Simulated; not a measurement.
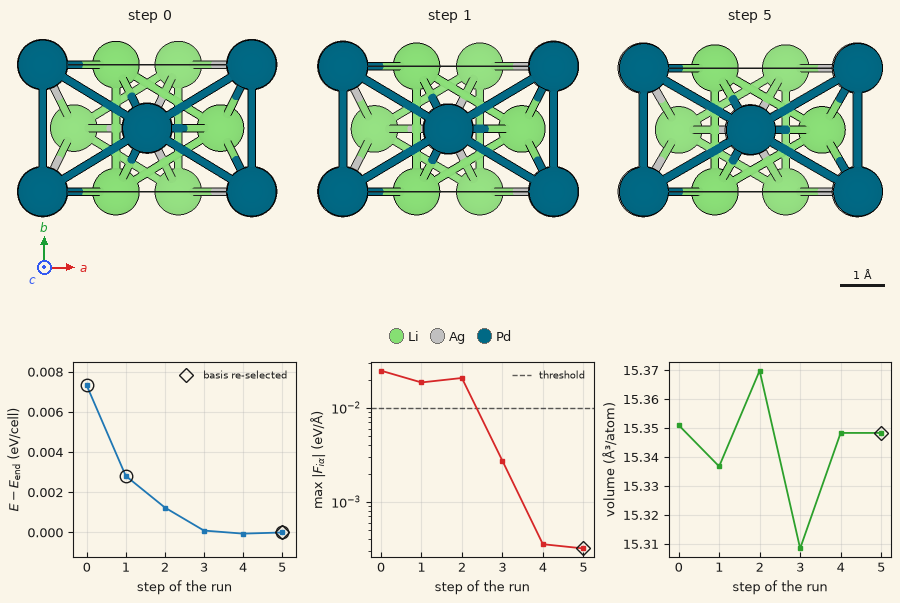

Frames of a relaxation of solid Li$_{2}$AgPd (a generated structure, set up in C2/m), marked on the history of the run. A ball-and-stick model of the conventional cell (2 times the calculation's cell), seen along the c axis. Lengths and directions refer to the drawn axes.

Computed with DFT PBE, scalar-relativistic, plane waves, PAW. (plane-wave cutoff 420 eV; k-point mesh 18 × 18 × 6; occupations gaussian; smearing width 0.1 eV; no spin polarisation; cell and atoms relaxed; force threshold 0.01 eV/Å; at most 80 steps)

### What happens along the run?

The largest moves relative to the cell, 0.089 Å, are those of Li atoms. Pd and Ag stay in place. The drawn cell changes at constant volume: a 4.859 → 4.976 Å (+2.4 %), b 2.952 → 2.871 Å (−2.7 %), c 8.564 → 8.595 Å (+0.4 %), β 90.4° → 90.0°. Some distances before and after: Li–Li 2.952 → 2.871 Å, Pd–Pd 2.952 → 2.871 Å, Ag–Ag 2.952 → 2.871 Å, Li–Pd 2.638 → 2.599 Å. The space group (tolerance 0.01 Å) goes from C2/m (No. 12) to P-3m1 (No. 164). Over 4 accepted moves (5 points after the start) the energy falls by 7.3 meV per cell of the calculation. The largest force component goes from 0.025 to 0.00032 eV/Å. Pressure: −0.07 GPa at the start and 0.01 GPa at the end. At 1 point the geometry stayed and the basis and grid were re-selected for the new cell (energy shift of 0.1 meV per cell of the calculation at most each time). Cost: 2.4 min on 1 thread of Intel(R) Xeon(R) Platinum 8488C (Sapphire Rapids) (shared host), peak memory 0.92 GiB. From step 0 to 1: energy −4.5 meV per cell of the calculation. From step 1 to 5: Li atoms move most (0.08 Å), energy −2.8 meV per cell of the calculation.

| step | E − E(0), meV/atom | largest force component, eV/Å | pressure, GPa | volume, Å³/atom | note |
| --- | --- | --- | --- | --- | --- |
| 0 | 0.00 | 0.0249 | -0.07 | 15.351 |  |
| 1 | -1.13 | 0.0186 | 0.10 | 15.337 |  |
| 2 | -1.52 | 0.0208 | -0.05 | 15.370 |  |
| 3 | -1.81 | 0.0027 | 0.19 | 15.308 |  |
| 4 | -1.85 | 0.0004 | 0.01 | 15.348 |  |
| 5 | -1.83 | 0.0003 | 0.01 | 15.348 | same geometry, new basis |
